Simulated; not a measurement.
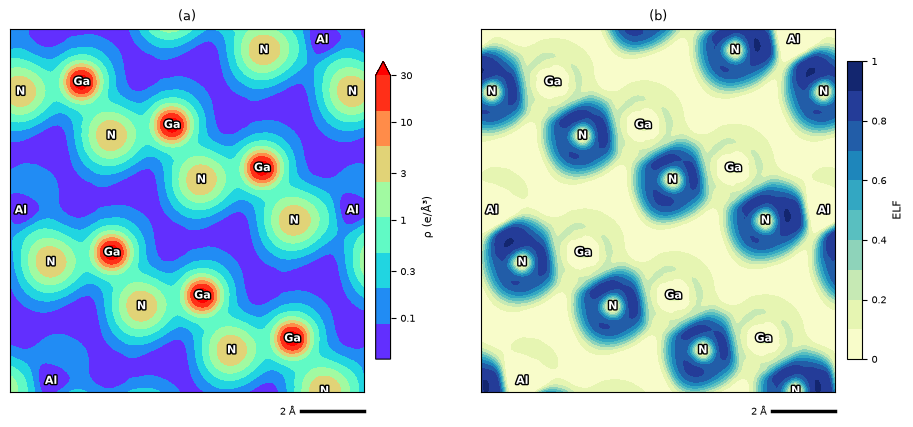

Figure. AlGa$_{3}$N$_{4}$. (a) valence electron density; (b) ELF on the (010) plane of the conventional cell.

Space group Cm; started from the ordered alloy on zincblende lattice prototype, which need not be the ambient phase.

Level of theory: DFT, PBE0, plane waves, PAW.

Core electrons are frozen (PAW), and the valence fields are smoothed inside the atomic spheres.

```xyz
16
Lattice="10.4740 0.0000 -0.0033 0.0000 3.1586 0.0000 -0.9539 0.0000 5.3838" Properties=species:S:1:pos:R:3 pbc="T T T"
Al    0.0016    0.0000    0.0030
Al    5.2386    1.5793    0.0014
Ga   -0.4747    1.5793    2.6909
Ga    4.7623    0.0000    2.6892
Ga    1.9097    0.0000    4.0483
Ga    7.1467    1.5793    4.0466
Ga    2.3702    1.5793    1.3325
Ga    7.6072    0.0000    1.3309
N     0.4506    1.5793    0.9623
N     5.6876    0.0000    0.9606
N    -0.0159    0.0000    3.7409
N     5.2212    1.5793    3.7392
N     2.4284    1.5793    5.0558
N     7.6654    0.0000    5.0542
N     2.8455    0.0000    2.3514
N     8.0825    1.5793    2.3497
```

### What does the map show?

Atoms in the plane: Al, Ga and N. Al–N (1.89 Å): ρ at the midpoint is about 0.7 e/Å³; the ELF peaks at about 0.90 between the atoms, as expected for a polar covalent bond. Ga–N (1.94 Å): ρ at the midpoint is about 0.76 e/Å³; the ELF peaks at about 0.85 in the valence shell of N, 0.7 Å from its nucleus, and is about 0.50 at the midpoint. Between the atoms the lowest density in this plane is 0.04 e/Å³.

### Does the calculation make it a metal, or give it a gap?

It is gapped, with a Kohn–Sham gap of 4.2 eV on the k-point mesh (the band edges may lie off the mesh, which would make the gap smaller).

Timing: the PBE0 single point behind this (8 atoms in its input) took 4.1 min on 4 threads of Arm Neoverse V1, with a peak memory of 3.8 GiB. Launch command: `dft run input.yaml --threads 4 --pin off --max-ram 6451MiB --backend cpu --events-out ev --progress --plain --runs-dir out`. The host was shared, and the program was a development build.
